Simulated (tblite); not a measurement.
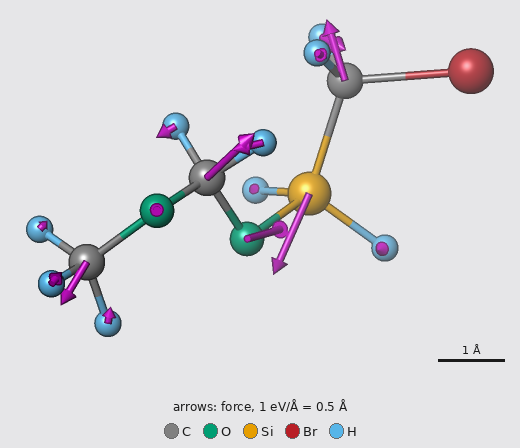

Starting geometry of C3H9BrO2Si with the computed forces as purple arrows. A ball-and-stick model, seen from a free direction.

Theory: GFN2-xTB geometry optimisation, gas phase (tblite 0.8.0). 

Is this structure relaxed? If not, where do the atoms go?

It isn't relaxed: the largest force vector, on the Si atom, is 2.73 eV/Å. The final displacements have little in common with the starting forces (cosine between the two patterns 0.10). The largest move after the best rigid fit is that of the Br atom, 2.45 Å. By element the largest moves are Br 2.45 Å, H 2.21 Å, O 1.73 Å, C 0.89 Å, Si 0.84 Å. Among the contacts that change: O–Si 1.727 → 1.626 Å, C–Si 1.852 → 1.897 Å, C–H 1.130 → 1.086 Å, C–H 1.105 → 1.086 Å. Bond angles that change, for instance: O–Si–C 112.7° → 101.2°, C–O–Si 113.4° → 122.1°, Si–C–H 107.7° → 114.3°. Among other motions, groups turn about O–Si by about 160°, C–O by about 140°, C–Si by about 70°. Over 257 geometry steps the energy falls by 1.005 eV. The run took 1.7 s on 1 thread of Arm Neoverse V2, on a shared host.
